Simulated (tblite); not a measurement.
**Relaxed scan of C5H10AlFO**

System: C5H10AlFO, SMILES CC#[C][AlH2-][O+](C)CF.
Method: GFN2-xTB relaxed scan under a harmonic restraint, gas phase (tblite 0.8.0).

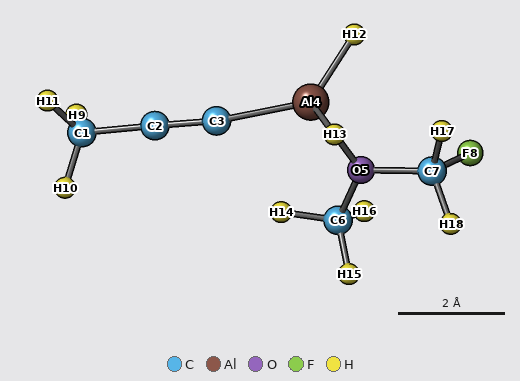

**Figure 1.** The structure (ball-and-stick view, seen at a tilt; atoms are numbered from 1 in the order of the input). Sticks mark near contacts.

Key numbers:

| quantity | value |
| --- | --- |
| outcome | converged |
| hardware | 1 CPU thread, shared host |
| peak memory | 0.19 GiB |

The input:
```
{"job": {"xc": "GFN2-xTB", "basis": "xTB", "coordinate": [["t", [6, 3, 5, 4], 0.3333333333333333], ["t", [3, 5, 6, 4], 0.3333333333333333], ["t", [5, 6, 3, 4], 0.3333333333333333]], "kind": "drive"}, "charge": 0, "multiplicity": 1}
C      3.805277    -0.507164     0.493139
C      2.501624     0.085782     0.261845
C      1.397066     0.556980     0.069209
Al    -0.248099     1.574597    -0.239339
O     -1.443180     0.072282    -0.270993
C     -1.222756    -1.325893    -0.174634
C     -2.744565     0.449936    -0.490372
F     -3.522198     0.096510     0.571766
H      3.848678    -0.942091     1.492609
H      4.000170    -1.290793    -0.240518
H      4.581710     0.253866     0.407955
H     -0.942743     2.391494     0.907414
H     -0.629594     2.093313    -1.683828
H     -0.153130    -1.441639    -0.005753
H     -1.513569    -1.822948    -1.103679
H     -1.783361    -1.744502     0.663609
H     -2.758734     1.543513    -0.572980
H     -3.181356    -0.036926    -1.375224
```

The first line tells a small driver script what to run in tblite; the rest is the geometry in Å.

Launched with:
```bash
OMP_NUM_THREADS=1 python <driver script> task.json out
```

The program's output:
```
point  coordinate     E/eV
  0     -1.500     -697.57873
  1     -1.000     -697.57867
  2     -0.600     -697.57834
  3     -0.100     -697.57811
  4      0.300     -697.57780
  5      0.700     -697.57757
  6      1.200     -697.57693
  7      1.600     -697.57642
```

Run time: the tblite run behind this (18 atoms in its input) took 0.37 s of wall time on one thread of Arm Neoverse V2. The machine was shared, so the time is rough.
